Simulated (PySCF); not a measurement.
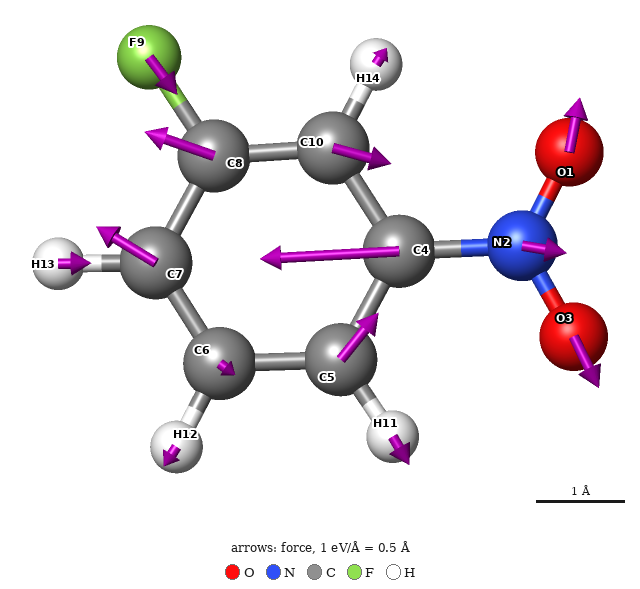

Starting geometry of C6H4FNO2 with the computed forces as purple arrows. A ball-and-stick model, seen face on.

The start comes from GFN2-xTB. Its atoms were then displaced at random by about 0.01 Å.

Computed with PBE0-D3(BJ)/def2-SVP geometry optimisation, gas phase (PySCF 2.14.0, density-fitted response routines). 

**What follows when this structure is relaxed?**

It isn't relaxed: the largest force vector, on C4, is 3.20 eV/Å. The final displacements follow the starting forces only in part (cosine between the two patterns 0.71). Over 12 geometry steps the energy falls by 0.170 eV. C4 moves most after the best rigid fit: 0.044 Å. By element the largest moves are C 0.044 Å, O 0.033 Å, H 0.032 Å, N 0.020 Å, F 0.017 Å. Among the contacts that change: N2–C4 1.408 → 1.472 Å, C8–F9 1.355 → 1.327 Å, C8–C10 1.363 → 1.388 Å, C7–H13 1.114 → 1.091 Å. Bond angles that change, for instance: C5–C4–C10 119.2° → 122.9°. Cost: 2.2 min on 1 thread of Intel(R) Xeon(R) 6975P-C (shared host).
